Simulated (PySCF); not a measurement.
## What a change does: excited-state calculation on C4H5BO

System: C4H5BO, SMILES Bc1ccco1.
Method of run 1: TDDFT LDA/def2-SVPD, vertical, gas phase, core orbitals frozen in the response (PySCF 2.14.0).

The geometry comes from this level: PBE0-D3(BJ)/def2-SVP. Text and figures count atoms from 1; the logs count them from 0 in places.

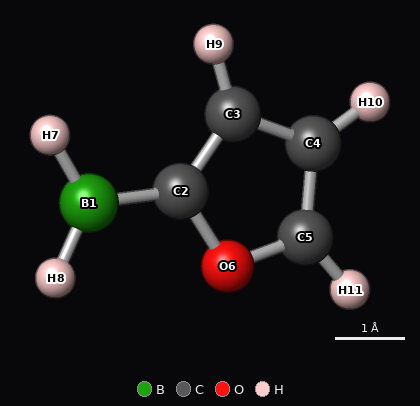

The structure as given in the input (ball-and-stick view, seen at a tilt; atoms are numbered from 1 in the order of the input). Bond lengths as drawn: B–C 1.51 Å, B–H 1.21 Å, C–C 1.37 to 1.41 Å, C–H 1.09 Å and C–O 1.33 to 1.38 Å.

**The input, run 1**
```
{"job": {"kind": "uv", "xc": "LDA", "basis": "def2-SVPD", "ip": true}, "charge": 0, "multiplicity": 1}
B      2.049910     0.109037    -0.539668
C      0.586904     0.067915    -0.153014
C     -0.322254    -0.976198    -0.070485
C     -1.558375    -0.438881     0.352815
C     -1.328280     0.907332     0.503934
O     -0.074720     1.219778     0.209142
H      2.586238    -0.927128    -0.851857
H      2.663270     1.147994    -0.535741
H     -0.095081    -2.016459    -0.297437
H     -2.497107    -0.959987     0.526669
H     -1.974470     1.727539     0.812449
```

The first line tells a small driver script what to run in PySCF; the rest is the geometry in Å.

Command:
```bash
OMP_NUM_THREADS=1 python <driver script> task.json out
```

Hardware: 1 CPU thread, shared host.

**Output (run 1)**
```
coarse grid: 9616 points
cycle   1  E = -252.9261196233  dE =  7.091e-01  |g| = 4.831e-01  |ddm| = 8.162e+00
cycle   2  E = -252.8017432097  dE =  1.244e-01  |g| = 8.870e-01  |ddm| = 2.175e+00
cycle   3  E = -252.9762493358  dE = -1.745e-01  |g| = 2.316e-01  |ddm| = 1.321e+00
cycle   4  E = -252.9877454931  dE = -1.150e-02  |g| = 7.817e-02  |ddm| = 4.327e-01
cycle   5  E = -252.9891838302  dE = -1.438e-03  |g| = 3.038e-02  |ddm| = 1.804e-01
cycle   6  E = -252.9894611831  dE = -2.774e-04  |g| = 8.106e-03  |ddm| = 7.925e-02
cycle   7  E = -252.9894702047  dE = -9.022e-06  |g| = 5.009e-03  |ddm| = 1.956e-02
cycle   8  E = -252.9894779511  dE = -7.746e-06  |g| = 8.423e-04  |ddm| = 8.630e-03
final grid: 94112 points
cycle   9  E = -253.0589918972  dE = -3.831e-05  |g| = 3.771e-03  |ddm| = 1.405e-01
cycle  10  E = -253.0589822019  dE =  9.695e-06  |g| = 7.144e-03  |ddm| = 1.986e-02
cycle  11  E = -253.0589952451  dE = -1.304e-05  |g| = 1.436e-03  |ddm| = 1.137e-02
cycle  12  E = -253.0589957831  dE = -5.381e-07  |g| = 4.256e-04  |ddm| = 2.748e-03
cycle  13  E = -253.0589958379  dE = -5.480e-08  |g| = 1.335e-04  |ddm| = 9.091e-04
cycle  14  E = -253.0589958429  dE = -4.935e-09  |g| = 7.302e-05  |ddm| = 3.572e-04
cycle  15  E = -253.0589958440  dE = -1.146e-09  |g| = 1.347e-05  |ddm| = 1.135e-04
cycle  16  E = -253.0589958441  dE = -4.985e-11  |g| = 2.425e-06  |ddm| = 3.738e-05
converged SCF energy = -253.0589958441

Static polarisability (au): isotropic 69.485, principal 42.256 65.773 100.426

Singlet excitations
state   eV       nm        f      main configurations
  1   4.6690    265.5   0.29399   H->L 0.83, H-1->L 0.12
  2   4.8936    253.4   0.00010   H-2->L 1.00
  3   5.1197    242.2   0.08258   H-1->L 0.80, H->L 0.13
  4   5.6271    220.3   0.00282   H-3->L 1.00
  5   6.4935    190.9   0.00261   H-4->L 0.99
  6   6.7504    183.7   0.00010   H->L+2 1.00
  7   6.8129    182.0   0.06871   H->L+1 0.75, H-1->L+1 0.13
  8   7.1667    173.0   0.00104   H-2->L+1 0.99
  9   7.2544    170.9   0.00036   H-5->L 0.99
 10   7.3441    168.8   0.02928   H->L+4 0.99

Triplet excitations (Tamm-Dancoff, eV): 3.1652 4.2667 4.5296 5.2136
Vertical ionisation energy (delta-SCF) = 9.6933 eV
Vertical electron affinity (delta-SCF) = 0.3972 eV
```

The input of run 2 differs as follows (lines with − go, lines with + come):
```diff
-"xc": "LDA"
+"xc": "LC-wPBE"
```

How does run 2 compare with run 1?

The total energies belong to different methods, so their difference says nothing on which is more stable or more accurate. The HOMO goes from −6.60 to −9.76 eV. The LUMO goes from −3.09 to 0.17 eV. The dipole moment goes from 2.60 to 2.14 D. The lowest excitation goes from 4.67 to 5.07 eV. The strongest computed line goes from 4.67 to 5.07 eV (the strongest in each run, whichever transition that is). The functional changes from LDA to LC-wPBE. Exact exchange removes part of the self-interaction error of semilocal functionals, which pushes filled and empty levels apart. The SCF takes 14 iterations against 16.

**Output (run 2)**
```
coarse grid: 9616 points
cycle   1  E = -255.0067704579  dE =  1.283e+00  |g| = 4.522e-01  |ddm| = 6.406e+00
cycle   2  E = -255.0265355732  dE = -1.977e-02  |g| = 4.470e-01  |ddm| = 1.225e+00
cycle   3  E = -255.0612895266  dE = -3.475e-02  |g| = 7.122e-02  |ddm| = 5.637e-01
cycle   4  E = -255.0624414481  dE = -1.152e-03  |g| = 3.177e-02  |ddm| = 2.179e-01
cycle   5  E = -255.0627159325  dE = -2.745e-04  |g| = 9.228e-03  |ddm| = 7.762e-02
cycle   6  E = -255.0627484251  dE = -3.249e-05  |g| = 2.349e-03  |ddm| = 2.723e-02
cycle   7  E = -255.0627532569  dE = -4.832e-06  |g| = 1.253e-03  |ddm| = 8.586e-03
final grid: 94112 points
cycle   8  E = -255.1141769097  dE = -2.006e-05  |g| = 3.642e-03  |ddm| = 6.923e-02
cycle   9  E = -255.1141771979  dE = -2.882e-07  |g| = 3.949e-03  |ddm| = 1.293e-02
cycle  10  E = -255.1141799831  dE = -2.785e-06  |g| = 4.766e-04  |ddm| = 4.595e-03
cycle  11  E = -255.1141800574  dE = -7.434e-08  |g| = 1.804e-04  |ddm| = 1.232e-03
cycle  12  E = -255.1141800807  dE = -2.326e-08  |g| = 6.833e-05  |ddm| = 6.466e-04
cycle  13  E = -255.1141800851  dE = -4.347e-09  |g| = 2.903e-05  |ddm| = 2.811e-04
cycle  14  E = -255.1141800860  dE = -9.487e-10  |g| = 1.146e-05  |ddm| = 1.630e-04
converged SCF energy = -255.1141800860

Static polarisability (au): isotropic 64.575, principal 40.238 62.562 90.924

Singlet excitations
state   eV       nm        f      main configurations
  1   5.0654    244.8   0.36038   H->L 0.96
  2   5.9672    207.8   0.00027   H-2->L 0.93
  3   6.3145    196.3   0.04403   H-1->L 0.91
  4   6.4628    191.8   0.00423   H-3->L 0.94
  5   7.5789    163.6   0.00014   H->L+1 0.66, H->L+2 0.20
  6   7.5974    163.2   0.15423   H->L+3 0.92
  7   7.8826    157.3   0.00456   H-4->L 0.82
  8   8.3348    148.8   0.06559   H->L+2 0.53, H->L+5 0.10, H-1->L+1 0.09
  9   8.6562    143.2   0.12174   H-1->L+3 0.48, H->L+6 0.39
 10   8.7821    141.2   0.00391   H->L+4 0.83

Triplet excitations (Tamm-Dancoff, eV): 3.0890 4.7919 5.2710 5.7688
Vertical ionisation energy (delta-SCF) = 9.2953 eV
```

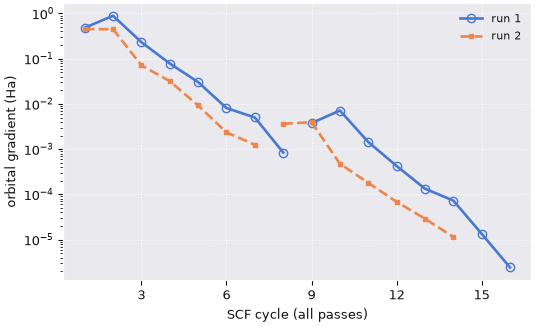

Convergence of the two runs: orbital gradient against the SCF cycle. A break in a curve parts two SCF passes (coarse and final grid). Run 1 takes 16 cycles in all, and run 2 takes 14.

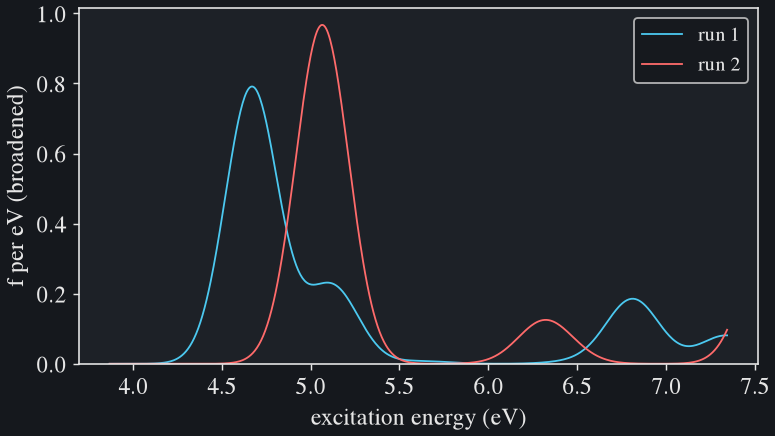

Absorption of the two runs from their computed states, each broadened by a Gaussian of 0.35 eV full width; the range ends where the shorter list of states ends.

**The two runs side by side**

| quantity | run 1 | run 2 |
| --- | --- | --- |
| outcome | converged | converged |
| total energy (hartree) | −253.058996 | −255.114180 |
| HOMO (eV) | −6.60 | −9.76 |
| LUMO (eV) | −3.09 | 0.17 |
| dipole moment (D) | 2.60 | 2.14 |
| lowest excitation (eV) | 4.67 | 5.07 |
| SCF iterations | 16 | 14 |
| strongest computed line (eV) | 4.67 | 5.07 |
| basis functions | 163 | 163 |
| wall time (shared host) | 55 s | 54 s |

Hardware for the timed runs behind this: one thread of Arm Neoverse V1. The machines were shared with other jobs.
